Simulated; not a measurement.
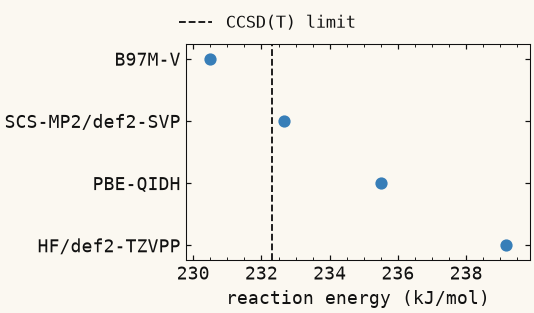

Electronic reaction energy of C₂H₆FNSi (CN(C)[Si]F) [singlet] + C₂H₉NSi (CCN[SiH3]) → C₂H₅FSi (CC[Si]F) [singlet] + C₂H₁₀N₂Si (CN(C)N[SiH3]) (SMILES in brackets) at several levels (functionals in def2-TZVPP unless a basis is named), isolated molecules at PBE0-D4 triple-zeta geometries, minima by their frequencies, no zero-point or thermal terms. The line is frozen-core CCSD(T) at the basis limit (MP2 extrapolated from triple and quadruple zeta, plus CCSD(T) less MP2 in a smaller set). PBE-QIDH holds a correlation term that converges slowly with the basis, so part of the distance to the limit is basis error. No dispersion term is added to PBE-QIDH. The distance of SCS-MP2/def2-SVP to the limit includes basis error.

Question: What do zero-point energy and temperature add?

Answer: Zero-point change −7.7 kJ/mol; at 298.15 K and 1 bar the CCSD(T) limit plus thermal terms gives an enthalpy of reaction of 225.9 and a free energy of 220.3 kJ/mol (harmonic PBE0-D4 modes, ideal gas).

Question: Give the values.

Answer:
| level | kJ/mol | less CCSD(T) limit |
| --- | --- | --- |
| B97M-V | 230.5 | −1.8 |
| SCS-MP2/def2-SVP | 232.7 | 0.4 |
| PBE-QIDH | 235.5 | 3.2 |
| HF/def2-TZVPP | 239.2 | 6.9 |
| CCSD(T) limit | 232.3 | 0.0 |

Caveats: one conformer of each flexible molecule.
